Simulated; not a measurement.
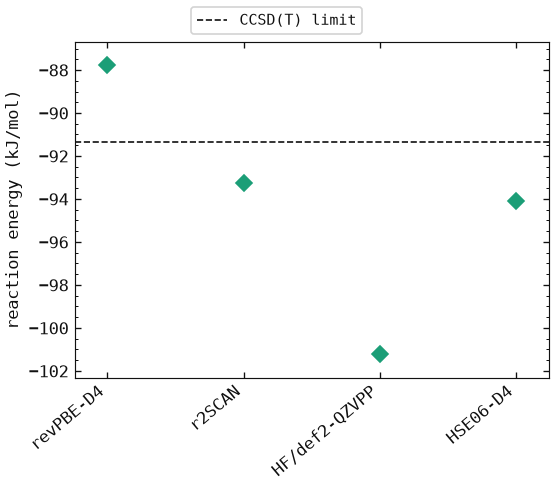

Electronic reaction energy of BSiH₃OBrCl ([SiH3]OB(Cl)Br) + CH₈FNSi₂ (C[SiH](F)[SiH2]N) → BSiNH₅OBr (NB(Br)O[SiH3]) + CH₆ClFSi₂ (C[SiH](F)[SiH2]Cl) (SMILES in brackets) at several levels (functionals in def2-TZVPP unless a basis is named), isolated molecules at PBE0-D4 triple-zeta geometries, minima by their frequencies, no zero-point or thermal terms. The line is frozen-core CCSD(T) at the basis limit (MP2 extrapolated from triple and quadruple zeta, plus CCSD(T) less MP2 in a smaller set). No dispersion term is added to r2SCAN.

Question: Which level comes closest to the line (CCSD(T) limit), and which misses most?

Answer: Closest r2SCAN (−93.2 kJ/mol), against −91.3 kJ/mol; farthest HF/def2-QZVPP (−101.2 kJ/mol).

Question: Give the values.

Answer:
```csv
level,kJ/mol,less CCSD(T) limit
revPBE-D4,−87.8,3.6
r2SCAN,−93.2,−1.9
HF/def2-QZVPP,−101.2,−9.9
HSE06-D4,−94.1,−2.7
CCSD(T) limit,−91.3,0.0
```

Caveats: no scalar relativity up to krypton; outer-core shells are correlated without core-valence functions, which makes the correlated values less sure; one conformer of each flexible molecule.
